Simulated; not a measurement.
# Dy2BiP3: what a guessed cell relaxes into

Aim: relax a trial structure of Dy2BiP3 and see where it ends.

Program: an electronic-structure code. Level of theory: DFT PBE, scalar-relativistic, plane waves, PAW; 4f electrons in the core of a trivalent norm-conserving potential. These are calculated values, not measurements.

## Step 1: Starting point

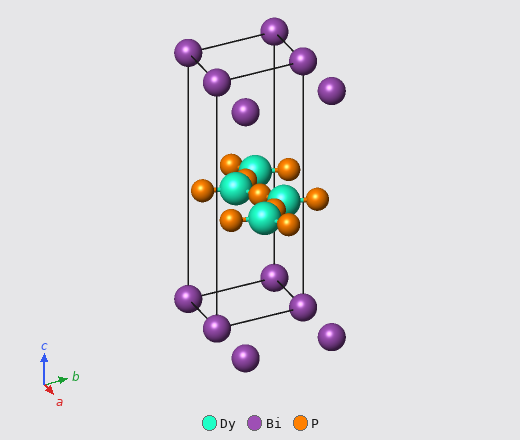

Start, viewed slightly off an axis; dysprosium teal, bismuth purple, phosphorus orange. 2×1×1 cells are drawn. Atoms on the faces are drawn again on the opposite ones.

As a file:

```
CELL_PARAMETERS angstrom
5.14311 0.00000 0.00000
-2.57155 4.45406 0.00000
0.00000 0.00000 10.95534
ATOMIC_POSITIONS crystal
Dy 0.33333 0.66667 0.50000
Dy 0.66667 0.33333 0.50000
Bi 0.00000 0.00000 0.00000
P 0.50000 0.00000 0.50000
P 0.00000 0.50000 0.50000
P 0.50000 0.50000 0.50000
```

The cell is invented: random cell by space group and Wyckoff sites (P6/mmm, No. 191). Its size is a rough estimate.

## Step 2: Probe: one point on a coarse mesh

Input file input.yaml:

```yaml
crystal:
  lattice:
    - [5.14310822, 0.0, 0.0]
    - [-2.57155411, 4.45406238, 0.0]
    - [0.0, 0.0, 10.95533962]
  atoms:
    - { symbol: Dy, position: [0.33333333, 0.66666667, 0.5] }
    - { symbol: Dy, position: [0.66666667, 0.33333333, 0.5] }
    - { symbol: Bi, position: [0.0, 0.0, 0.0] }
    - { symbol: P, position: [0.5, 0.0, 0.5] }
    - { symbol: P, position: [0.0, 0.5, 0.5] }
    - { symbol: P, position: [0.5, 0.5, 0.5] }
basis:
  ecutwfc: 630
kpoints:
  mp_grid: { grid: [6, 6, 2] }
hamiltonian:
  xc: pbe
  pseudopotentials:
    kind: paw
    paw: { Dy: "pseudopotentials/pbe/nc/lanthanide_3plus/Dy.nc.paw" }
scf:
  occupations: { method: gaussian, width: 0.1 }
  lower_state_search: "off"
output:
  forces: true
  stress: true
  eigenvalues: true
```

Launch:

```
$ dft run input.yaml --threads 1 --pin off --max-ram 2560MiB --backend cpu --events-out ev --progress --plain --runs-dir out
```

Log, cut to the lines that bear on the results:

```text
Warning: RAYON_NUM_THREADS=1 ignored (pool sized by the plan → 1); use --threads N
Dy: read from a norm-conserving record beside PAW files; such a site has no one-centre terms, and under a hybrid no exact exchange with its core (scaled_semilocal), whatever hamiltonian.pseudopotentials.frozen_core_exchange says
[...]
Pseudopotentials: kind: paw
Pseudopotential: Dy, nc, valence charge 11, recommended cutoff 625.861884 eV (normal), <dir>
Pseudopotential: Bi, paw, valence charge 15, recommended cutoff 420 eV (normal), Bi.paw
Pseudopotential: P, paw, valence charge 5, recommended cutoff 420 eV (normal), P.paw
Functional definition: PBE
[...]
Crystal: 6 atoms, lattice volume = 250.962 Å³
[...]
SCF converged after 19 iterations
Free energy (F): -16912.389085 eV
[...]
E sigma→0 (E₀):  -16912.356732 eV
Entropy (-TS):   -0.064706 eV (-10.784 meV/atom)
Fermi energy:    2.716680 eV
[...]
--- Forces (eV/Å), atoms counted from 1 ---
  atom   1  Dy    -0.00000000    -0.00000000     0.00000000
  atom   2  Dy    -0.00000000     0.00000000     0.00000000
  atom   3  Bi     0.00000000     0.00000000     0.00000000
  atom   4  P     -0.00000000     0.00000000     0.00000000
  atom   5  P      0.00000000     0.00000000     0.00000000
  atom   6  P      0.00000000     0.00000000     0.00000000
[...]
--- Stress (GPa, compression-positive) ---
      190.014009       0.000000       0.000000
        0.000000     190.014009       0.000000
        0.000000       0.000000      -0.690476
  P = ⅓ Tr σ = 126.4458 GPa (1264.458 kbar)
--- Band table (eV; the first three rows and the last of 14) ---
[...]
```

Wall time 93 s (1 thread of Intel Xeon at 2.50GHz (Skylake/Cascade Lake), shared host); peak memory 0.65 GiB.

The probe gives pressure 126.4 GPa, largest force 0.00 eV/Å, gap on this mesh none (metal). A guess like this is first relaxed loosely on the coarse mesh.

(Part 1 of 4 ends here.)
